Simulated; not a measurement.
**The puckered PAs monolayer under a gate**

Aim: charge, voltage and capacitance of the puckered PAs monolayer in a field-effect set-up.

Main program and level: unnamed code; plane-wave DFT, PBE-D3(BJ), built-in PAW.

**1. Set-up**

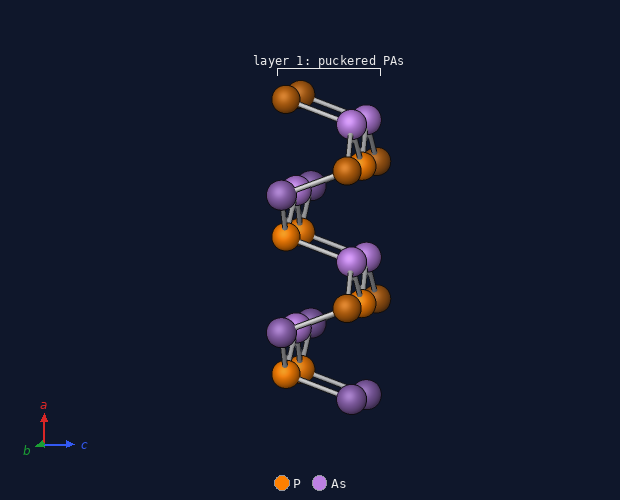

The cell as given, from the side, with the c axis across the page (phosphorus orange, arsenic purple). 2×1×1 cells are drawn. Some periodic images of atoms are drawn too.

The cell holds 4 atoms: 2 P and 2 As. Its edges and angles: a = 4.690 Å, b = 3.500 Å, c = 35.760 Å, α = 90.0°, β = 90.0°, γ = 90.0°. Vacuum lies along c.

**2. Relaxation**

The starting cell is a guess, so the in-plane lattice and the atoms are relaxed first, with the slab cut off from its images along the normal.

File input.yaml:

```yaml
crystal:
  lattice:
    - [4.69, 0.0, 0.0]
    - [0.0, 3.5, 0.0]
    - [0.0, 0.0, 35.7600000002]
  atoms:
    - { symbol: P, position: [0.09, 0.0, 0.4670022371] }
    - { symbol: As, position: [0.41, 0.5, 0.4697986577] }
    - { symbol: As, position: [0.91, 0.0, 0.5302013423] }
    - { symbol: P, position: [0.59, 0.5, 0.5329977629] }
  periodic: [true, true, false]
kpoints:
  mp_grid: { grid: [8, 10, 1] }
hamiltonian:
  xc: pbe
  dispersion: d3bj
scf:
  occupations: { method: fermi_dirac, width: 0.05 }
  convergence: { dr2_threshold: 1.0e-09 }
relax:
  f_tol: 0.004
  max_steps: 90
  cell: {}
output:
  write_potential: true
  write_density: true
  volumetric_format: npy
```

Command:

```
dft run input.yaml --threads 4 --pin off --max-ram 8192MiB --backend cpu --events-out ev --progress --plain --runs-dir out
```

Numbers of over 12 decimals in the logs are rounded to 6 here.

Output:

```text
Warning: relax.cell: scf.convergence.dr2_threshold = 1e-9 eV is looser than the 2.61832196871e-10 eV advised for a relaxation that steers and ends on the stress (1e-10 eV for each atom of the cell: 4, times the square of relax.cell.stress_2d_tol = 0.05 N/m over 12.4 Å (the atoms' height at the walk's start and 5 Å past either face), 4.045e-2 GPa, over a crystal's default 0.05). What an SCF threshold leaves in a stress goes as its square root, and in the free energy as the threshold itself, and one threshold admits the most on a small cell: [figures from the program's tests cut] Set scf.convergence.dr2_threshold to 2.61832196871e-10 eV or tighter. [rest of the remark cut]
Engine: dft, aarch64-unknown-linux-gnu
Pseudopotentials: kind: paw
Pseudopotential: P, paw, valence charge 5, recommended cutoff 420 eV (normal), P.paw
Pseudopotential: As, paw, valence charge 15, recommended cutoff 420 eV (normal), As.paw
Functional definition: PBE
  parameter kappa = 0.804
  parameter beta = 0.066725
  exchange = pbe_x(kappa = kappa, mu = beta*pi^2/3)
  correlation = pbe_c(beta = beta)
Crystal: 4 atoms, lattice volume = 587.000 Å³
Basis set: ecut = 420 eV, 11447 PW (Γ), exchange–correlation on 64×48×480 points (8 copies of the dense FFT grid, shifted against one another)
Bands: 24, of which v1, the nominal top of the filled ones, is band 20 counted from 1 (19 counted from 0)
Symmetry: 4 space group operations
Space group: Pmn21 (ITA 31), of the structure as read, at distance tolerance 8.4e-5 Å
k-points: 30 of 80 (time reversal used)
Non-local potential: P, projectors of the file, l = 0: 2, l = 1: 2, l = 2: 2
Non-local potential: As, projectors of the file, l = 0: 2, l = 1: 2, l = 2: 3, l = 3: 1
PAW form: soft (Blöchl's): semilocal exchange-correlation on the pseudo side does not see the compensation charge
PAW one-centre angular grid: P, 110 points (default); XC on 64 Gauss nodes
PAW one-centre angular grid: As, 590 points (default); XC on 64 Gauss nodes
Initial density: superposition of atomic densities (neutral atoms: chi_scale 0, normalization atom), corrected by the library's trained network
Initial wavefunctions: pseudopotential atomic-orbital guess
Functional: x = pbe(κ = 0.804, μ = 0.219515), c = pbe(β = 0.066725)
SCF iter   1: F=—  HF=-11224.177964 eV  |F-HF|=—  |Δ(HF+E_count)|=         —  Δρ=1.15e-3  dr2=1.70e-2  ethr=1.77e-3  ⟨swp⟩=11.1  Hψ=4571  notcnv=0
preconditioner: auto → Resta (q_TF=auto, 1.744 Å⁻¹)  ε∞=1.6  [insulator: Δε(μ)=0.731 eV  Ē_g=8.549 eV  σ=0.050 eV  W_gap=1.00  n_scr=44 (ndim 8)  ℏωp=6.9 eV  f_vac=0.814  D(μ)=0.00/eV (n_scr^D=0)  ε∞_Penn≈1.6  vacuum switching on, ρ_ref=5.3e-3 e/Å³]
SCF iter   2: F=—  HF=-11224.176178 eV  |F-HF|=—  |Δ(HF+E_count)|=   1.79e-3  Δρ=4.68e-4  dr2=1.60e-3  ethr=4.25e-5  ⟨swp⟩=3.6  Hψ=1868  notcnv=0
SCF iter   3: F=—  HF=-11224.176204 eV  |F-HF|=—  |Δ(HF+E_count)|=   2.54e-5  Δρ=2.22e-4  dr2=1.84e-4  ethr=4.00e-6  ⟨swp⟩=3.0  Hψ=1283  notcnv=0
SCF iter   4: F=—  HF=-11224.176388 eV  |F-HF|=—  |Δ(HF+E_count)|=   1.85e-4  Δρ=7.69e-5  dr2=3.02e-5  ethr=4.59e-7  ⟨swp⟩=3.5  Hψ=1607  notcnv=0
SCF iter   5: F=—  HF=-11224.176417 eV  |F-HF|=—  |Δ(HF+E_count)|=   2.87e-5  Δρ=2.22e-5  dr2=2.80e-6  ethr=7.55e-8  ⟨swp⟩=3.2  Hψ=1598  notcnv=0
SCF iter   6: F=—  HF=-11224.176446 eV  |F-HF|=—  |Δ(HF+E_count)|=   2.94e-5  Δρ=4.68e-6  dr2=1.46e-7  ethr=7.01e-9  ⟨swp⟩=2.7  Hψ=1124  notcnv=0
SCF iter   7: F=—  HF=-11224.176446 eV  |F-HF|=—  |Δ(HF+E_count)|=   7.78e-8  Δρ=1.48e-6  dr2=1.09e-8  ethr=3.64e-10  ⟨swp⟩=3.2  Hψ=1261  notcnv=0
SCF iter   8: F=-11224.176447 eV  HF=-11224.176447 eV  |F-HF|=2.87e-9  |Δ(HF+E_count)|=   2.59e-8  Δρ=3.50e-7  dr2=5.88e-10  ethr=2.50e-12  ⟨swp⟩=9.6  Hψ=5977  notcnv=0
SCF 1 converged in 8 iterations: F = -11224.176447 eV  dr2 = 5.88e-10
  Residual-converged pass: ⟨swp⟩=1.1  Hψ=845  notcnv=0  max |occ|·‖R‖ = 6.9e-9 eV (tolerance 1.0e-8 eV)  dr2=5.88e-10  dr2_onsite=9.81e-11  max |Δocc| = 4.7e-14
  greatest PAW one-centre occupation: 0.999 electrons in one spin orbital (limit 2), on the As atom at site 1 (counted from 0), in its partial waves of l = 2
relax step   1: F+E_penalty+E_count = -11224.17644651 eV  Δ(F+E_penalty+E_count) = +0.000e0 eV  max|allowed force component| = 1.037e0 eV/Å  Δτ_max = 0.0000 Å  P = +0.952 N/m  Ω = 587.000 Å³  fix = [c, alpha, beta]  reactions: c +0.000 N/m  (8 SCF iters, accepted)
Crystal: 4 atoms, lattice volume = 566.864 Å³
Basis set: ecut = 420 eV, 11127 PW (Γ), exchange–correlation on 64×48×480 points (8 copies of the dense FFT grid, shifted against one another)
Initial density: handed on by an earlier stage of this run
Initial wavefunctions: those handed on with the density
iter 1 solved again at ethr=5.95e-5 eV; its pass at ethr=3.10e-3 eV (dr2=2.38e-2 eV) is discarded
SCF iter   1: F=—  HF=-11224.293747 eV  |F-HF|=—  |Δ(HF+E_count)|=         —  Δρ=2.42e-3  dr2=2.45e-2  ethr=5.95e-5  ⟨swp⟩=2.6  Hψ=5557  notcnv=0
preconditioner: auto → Resta (q_TF=auto, 1.754 Å⁻¹)  ε∞=1.7  [insulator: Δε(μ)=0.714 eV  Ē_g=8.494 eV  σ=0.050 eV  W_gap=1.00  n_scr=44 (ndim 8)  ℏωp=7.0 eV  f_vac=0.810  D(μ)=0.00/eV (n_scr^D=0)  ε∞_Penn≈1.7  vacuum switching on, ρ_ref=5.2e-3 e/Å³]
SCF iter   2: F=—  HF=-11224.289422 eV  |F-HF|=—  |Δ(HF+E_count)|=   4.32e-3  Δρ=1.22e-3  dr2=4.48e-3  ethr=5.95e-5  ⟨swp⟩=2.1  Hψ=1047  notcnv=0
SCF iter   3: F=—  HF=-11224.289785 eV  |F-HF|=—  |Δ(HF+E_count)|=   3.63e-4  Δρ=3.54e-4  dr2=7.46e-4  ethr=1.12e-5  ⟨swp⟩=3.0  Hψ=1354  notcnv=0
SCF iter   4: F=—  HF=-11224.289688 eV  |F-HF|=—  |Δ(HF+E_count)|=   9.73e-5  Δρ=1.04e-4  dr2=5.67e-5  ethr=1.86e-6  ⟨swp⟩=2.9  Hψ=1081  notcnv=0
SCF iter   5: F=—  HF=-11224.289677 eV  |F-HF|=—  |Δ(HF+E_count)|=   1.07e-5  Δρ=2.77e-5  dr2=8.92e-6  ethr=1.42e-7  ⟨swp⟩=3.0  Hψ=1480  notcnv=0
SCF iter   6: F=—  HF=-11224.289673 eV  |F-HF|=—  |Δ(HF+E_count)|=   3.42e-6  Δρ=7.46e-6  dr2=4.60e-7  ethr=2.23e-8  ⟨swp⟩=2.8  Hψ=1438  notcnv=0
SCF iter   7: F=—  HF=-11224.289704 eV  |F-HF|=—  |Δ(HF+E_count)|=   3.05e-5  Δρ=2.68e-6  dr2=5.56e-8  ethr=1.15e-9  ⟨swp⟩=3.3  Hψ=1584  notcnv=0
SCF iter   8: F=—  HF=-11224.289704 eV  |F-HF|=—  |Δ(HF+E_count)|=   1.88e-9  Δρ=8.07e-7  dr2=3.50e-9  ethr=1.39e-10  ⟨swp⟩=2.5  Hψ=1381  notcnv=0
SCF iter   9: F=-11224.289704 eV  HF=-11224.289704 eV  |F-HF|=7.11e-10  |Δ(HF+E_count)|=   1.52e-9  Δρ=1.78e-7  dr2=1.58e-10  ethr=2.50e-12  ⟨swp⟩=11.7  Hψ=5558  notcnv=0
SCF 2 converged in 9 iterations: F = -11224.289704 eV  dr2 = 1.58e-10
  greatest PAW one-centre occupation: 0.999 electrons in one spin orbital (limit 2), on the As atom at site 2 (counted from 0), in its partial waves of l = 2
[...]
relax step   5: F+E_penalty+E_count = -11224.32830668 eV  Δ(F+E_penalty+E_count) = -6.097e-3 eV  max|allowed force component| = 4.397e-2 eV/Å  Δτ_max = 0.0306 Å  P = -0.308 N/m  Ω = 567.940 Å³  energy of the carried Pulay correction = +3.619e-4 eV  fix = [c, alpha, beta]  reactions: c -0.000 N/m  (8 SCF iters, accepted)
relax step   6: F+E_penalty+E_count = -11224.33206645 eV  Δ(F+E_penalty+E_count) = -3.760e-3 eV  max|allowed force component| = 7.164e-2 eV/Å  Δτ_max = 0.0181 Å  P = +0.019 N/m  Ω = 558.797 Å³  energy of the carried Pulay correction = +5.399e-4 eV  fix = [c, alpha, beta]  reactions: c -0.000 N/m  (8 SCF iters, accepted)
relax step   7: F+E_penalty+E_count = -11224.33392162 eV  Δ(F+E_penalty+E_count) = -1.855e-3 eV  max|allowed force component| = 9.174e-3 eV/Å  Δτ_max = 0.0253 Å  P = -0.009 N/m  Ω = 554.948 Å³  energy of the carried Pulay correction = +6.156e-4 eV  fix = [c, alpha, beta]  reactions: c -0.000 N/m  (8 SCF iters, accepted)
relax step   8: F+E_penalty+E_count = -11224.33418415 eV  Δ(F+E_penalty+E_count) = -2.625e-4 eV  max|allowed force component| = 8.643e-3 eV/Å  Δτ_max = 0.0152 Å  P = +0.011 N/m  Ω = 552.761 Å³  energy of the carried Pulay correction = +6.589e-4 eV  fix = [c, alpha, beta]  reactions: c +0.000 N/m  (7 SCF iters, accepted)
relax step   9: F+E_penalty+E_count = -11224.33424031 eV  Δ(F+E_penalty+E_count) = -5.616e-5 eV  max|allowed force component| = 8.109e-3 eV/Å  Δτ_max = 0.0035 Å  P = -0.018 N/m  Ω = 552.007 Å³  energy of the carried Pulay correction = +6.738e-4 eV  fix = [c, alpha, beta]  reactions: c -0.000 N/m  (6 SCF iters, accepted)
relax step  10: F+E_penalty+E_count = -11224.33424097 eV  Δ(F+E_penalty+E_count) = -6.609e-7 eV  max|allowed force component| = 4.136e-3 eV/Å  Δτ_max = 0.0021 Å  P = +0.006 N/m  Ω = 552.330 Å³  energy of the carried Pulay correction = +6.674e-4 eV  fix = [c, alpha, beta]  reactions: c +0.000 N/m  (6 SCF iters, accepted)
relax step  11: F+E_penalty+E_count = -11224.33424576 eV  Δ(F+E_penalty+E_count) = -4.789e-6 eV  max|allowed force component| = 1.409e-4 eV/Å  Δτ_max = 0.0008 Å  P = -0.001 N/m  Ω = 552.299 Å³  energy of the carried Pulay correction = +6.680e-4 eV  fix = [c, alpha, beta]  reactions: c -0.000 N/m  (5 SCF iters, accepted)
Basis set: ecut = 420 eV, 10775 PW (Γ), exchange–correlation on 60×48×480 points (8 copies of the dense FFT grid, shifted against one another)
Initial wavefunctions: pseudopotential atomic-orbital guess (no wavefunctions were taken with the density)
iter 1 solved again at ethr=1.41e-6 eV; its pass at ethr=3.10e-3 eV (dr2=5.65e-4 eV) is discarded
SCF iter   1: F=—  HF=-11224.333775 eV  |F-HF|=—  |Δ(HF+E_count)|=         —  Δρ=1.50e-5  dr2=3.00e-7  ethr=1.41e-6  ⟨swp⟩=4.9  Hψ=7002  notcnv=0
eigensolver tolerance schedule: the retry pair's looser diagonalisation over-reported the residual by 1881.57 of it (diagonalisation noise at 6.00 of the residual, at the tolerance the schedule requests for it); recorded, not acted on — ethr = c·dr2/N_el stays at c = 1.0e-1
preconditioner: auto → Resta (q_TF=auto, 1.761 Å⁻¹)  ε∞=1.7  [insulator: Δε(μ)=0.585 eV  Ē_g=8.516 eV  σ=0.050 eV  W_gap=0.99  n_scr=42 (ndim 8)  ℏωp=7.1 eV  f_vac=0.812  D(μ)=0.00/eV (n_scr^D=0)  ε∞_Penn≈1.7  vacuum switching on, ρ_ref=5.3e-3 e/Å³]
SCF iter   2: F=—  HF=-11224.333801 eV  |F-HF|=—  |Δ(HF+E_count)|=   2.58e-5  Δρ=7.44e-6  dr2=9.02e-8  ethr=7.50e-10  ⟨swp⟩=4.6  Hψ=2270  notcnv=0
SCF iter   3: F=—  HF=-11224.333805 eV  |F-HF|=—  |Δ(HF+E_count)|=   4.40e-6  Δρ=2.70e-6  dr2=6.52e-8  ethr=2.26e-10  ⟨swp⟩=2.6  Hψ=1382  notcnv=0
SCF iter   4: F=—  HF=-11224.333805 eV  |F-HF|=—  |Δ(HF+E_count)|=   1.94e-7  Δρ=1.17e-6  dr2=2.39e-9  ethr=1.63e-10  ⟨swp⟩=3.0  Hψ=1115  notcnv=0
SCF iter   5: F=—  HF=-11224.333805 eV  |F-HF|=—  |Δ(HF+E_count)|=   2.18e-7  Δρ=2.49e-7  dr2=5.95e-10  ethr=2.50e-12  ⟨swp⟩=15.4  Hψ=6384  notcnv=0
SCF iter   6: F=-11224.333805 eV  HF=-11224.333805 eV  |F-HF|=1.69e-9  |Δ(HF+E_count)|=   3.38e-9  Δρ=5.38e-8  dr2=1.59e-11  ethr=1.49e-12  ⟨swp⟩=9.0  Hψ=4519  notcnv=0
SCF 12 converged in 6 iterations: F = -11224.333805 eV  dr2 = 1.59e-11
relax step  12: F+E_penalty+E_count = -11224.33380542 eV  Δ(F+E_penalty+E_count) = +4.403e-4 eV  max|allowed force component| = 1.910e-4 eV/Å  Δτ_max = 0.0000 Å  P = -0.004 N/m  Ω = 552.299 Å³  fix = [c, alpha, beta]  reactions: c -0.000 N/m  stress off target by 5.73e-3 N/m on what of the cell is left free  SCF on the basis re-selected at this cell (its energy is not comparable with the rows above)  (6 SCF iters)
basis re-selected at this cell: Δ(F+E_penalty+E_count) = +4.403e-4 eV, ΔP = -0.003 N/m vs the last step (what re-selecting the basis moved, of the pressure what is left beyond the Pulay correction that the steps carried, after the strain that the cell walked since its last selection, with what the two solves' SCF thresholds leave and, on support functions, any second-order correction that the steps lacked; it is no measure of the basis error at this ecutwfc). The dense FFT grid was sized anew with the basis: this SCF ran on 30×24×240 points, the steps before it on 32×24×240, so part of this shift can come from that change (see relax.cell in the input reference). [rest of the remark cut]
SCF converged after 6 iterations
Free energy (F): -11224.333805 eV
Harris-Foulkes:  -11224.333805 eV  (|F-HF|=1.69e-9)
Internal energy: -11224.333720 eV  (E = F + TS)
E sigma→0 (E₀):  -11224.333763 eV
Entropy (-TS):   -0.000085 eV (-0.021 meV/atom)
Fermi energy:    -4.135370 eV
--- Per-component energies (eV) ---
  E_band       = -1018.829210
  E_kinetic    = 343.347296
  E_local      = -73977.292042  (includes V_loc(G=0)·N_el)
  E_nonlocal   = -1272.811273
  E_hartree    = 36857.900720
  E_xc         = -279.948304
  E_vxc        = -277.885742  (∫ρ·V_xc dr)
  E_paw        = -4808.409508  (= ΣΔE_a)
  E_vpaw       = 450.011099  (= ΣTr[D̂ρ^β])
  E_aug_tail   = 0.000023  (compensation charges beyond the density's cutoff)
  E_ewald      = 31913.901562
  E_disp       = -1.022195  (pairwise vdW)
  E_smearing   = -0.000085  (= −TS)
  E_closure    = 0.000000  (closes the sum)
  Σ components = -11224.333805   (vs F -11224.333805, Δ=0.00e0)
--- Forces (eV/Å), atoms counted from 1 ---
  atom   1  P     -0.00001670    -0.00000000    -0.00019103
  atom   2  As     0.00001670     0.00000000    -0.00000556
  atom   3  As     0.00001670     0.00000000     0.00000556
  atom   4  P     -0.00001670    -0.00000000     0.00019103
  max |Σ_I F_I| component: 7.17e-9 eV/Å
--- 2D stress c σ (N/m, compression-positive) ---
       -0.005732      -0.000000       0.000000
       -0.000000      -0.002843       0.000000
        0.000000       0.000000      -0.000000
  P = ½ c Tr σ = -0.0043 N/m
--- Band table (eV; the first three rows and the last of 30) ---
  k-point 0: bands = [... 16 lower, -7.8491, -6.4137, -6.0996, -4.7209, -3.8521, -2.8360, -1.9582, -1.1452]
  k-point 1: bands = [... 16 lower, -8.2248, -6.5046, -6.3155, -4.7877, -3.7673, -2.0721, -1.7804, -1.3310]
  k-point 2: bands = [... 16 lower, -8.4622, -6.9097, -6.1763, -5.0452, -3.4970, -2.8043, -1.2520, -0.7121]
  k-point 29: bands = [... 16 lower, -9.0410, -9.0410, -6.1624, -6.1624, -2.0532, -2.0532, 0.1249, 0.1249]
  the weakly bound empty levels are not read free of the cell's end (no_gap_told)
--- Relaxed structure (11 steps of the walk, 11 accepted, 1 SCFs on fresh bases) ---
  F+E_penalty+E_count = -11224.33380542 eV   max|allowed force component| = 1.910e-4 eV/Å   (the final SCF, on the basis selected at the relaxed cell)
  cell:  # Å, volume = 552.2989 Å³
    - [4.386975, 0, 0]
    - [0, 3.520558, 0]
    - [0, 0, 35.7600000002]
  atoms:
    - { symbol: P, position: [0.069186, 0, 0.470707] }
    - { symbol: As, position: [0.430814, 0.500000, 0.465483] }
    - { symbol: As, position: [0.930814, 0, 0.534517] }
    - { symbol: P, position: [0.569186, 0.500000, 0.529293] }
```

The job ended after 1.8 min (4 threads of Arm Neoverse V1, shared host; peak memory 0.92 GiB).

Step by step:

```
step  energy less that of the first step (eV)  largest force component (eV/Å)  volume (Å³)
   1                                   0.0000                          1.0367       587.00
   2                                  -0.1133                          0.2358       566.86
   3                                  -0.1327                          0.1227       570.87
   4                                  -0.1458                          0.0876       571.51
   5                                  -0.1519                          0.0440       567.94
   6                                  -0.1556                          0.0716       558.80
   7                                  -0.1575                          0.0092       554.95
   8                                  -0.1577                          0.0086       552.76
   9                                  -0.1578                          0.0081       552.01
  10                                  -0.1578                          0.0041       552.33
  11                                  -0.1578                          0.0001       552.30
 12*                                  -0.1574                          0.0002       552.30
```

Relaxation steps marked * repeat the geometry before them on a plane-wave basis chosen anew for their cell, so energy and pressure can jump there.

Forces are held to the 4 operations that the run works with; a distortion that breaks them can't arise in this run.

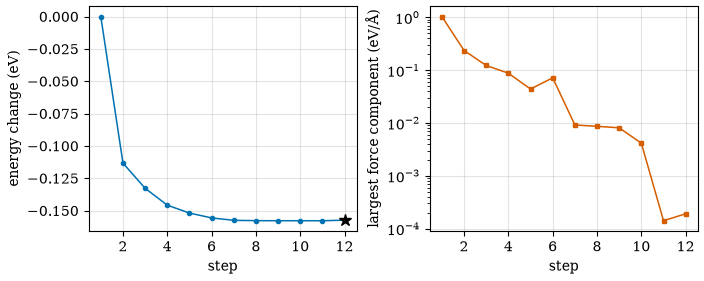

Energy and largest force along the relaxation. Stars mark steps on a basis chosen anew.

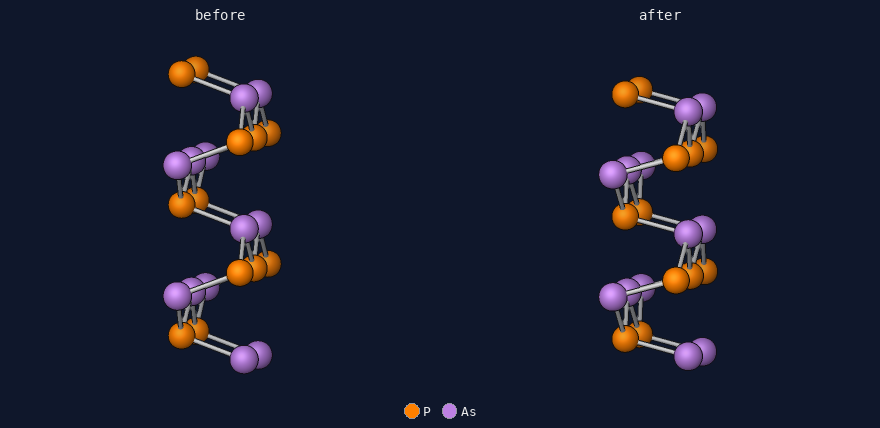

Before and after, at one scale.

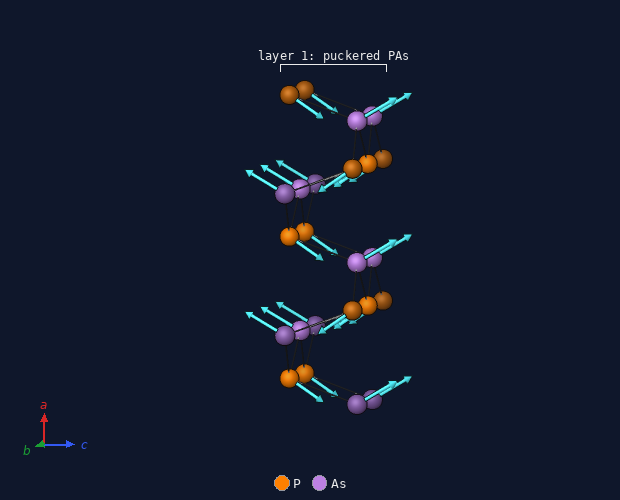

Displacements in the relaxation, exaggerated, measured against the changing cell; the longest in the cell stands for 0.18 Å. 2×1×1 cells are drawn. Some periodic images of atoms are drawn too.

```
cell as run  before  after  change
      a (Å)   4.690  4.387  -6.5 %
      b (Å)   3.500  3.521  +0.6 %
```

The atoms that moved most (Å, along periodic axes as changes of fractional coordinates times the final cell, across vacuum about the mean position):

```
atom      dx     dy      dz  length
 As3   0.091  0.000   0.154   0.179
 As2   0.091  0.000  -0.154   0.179
  P4  -0.091  0.000  -0.132   0.161
  P1  -0.091  0.000   0.132   0.161
```

The relaxed structure:

```xyz
4
Lattice="4.3870 0.0000 0.0000 0.0000 3.5206 0.0000 0.0000 0.0000 35.7600" Properties=species:S:1:pos:R:3
P     0.3035    0.0000   16.8325
As    1.8900    1.7603   16.6457
As    4.0835    0.0000   19.1143
P     2.4970    1.7603   18.9275
```

The lattice constant a goes from 4.690 to 4.387 Å.

(Part 1 of 4 ends here.)

[Logs are printed without paths, hosts, clocks, repeated set-up lines and the standing remarks that a program may print on its own settings, such as how far it seeks lower states.]

[Hosts, paths, dates, database ids (printed as entryN), source tags and the programs' standing remarks are cut or masked in the printed files.]

[Maps of the electrostatic potential energy from the program leave out the sawtooth potential of an applied field or a dipole correction, so their vacuum need not be flat; planar profiles and work functions include it.]
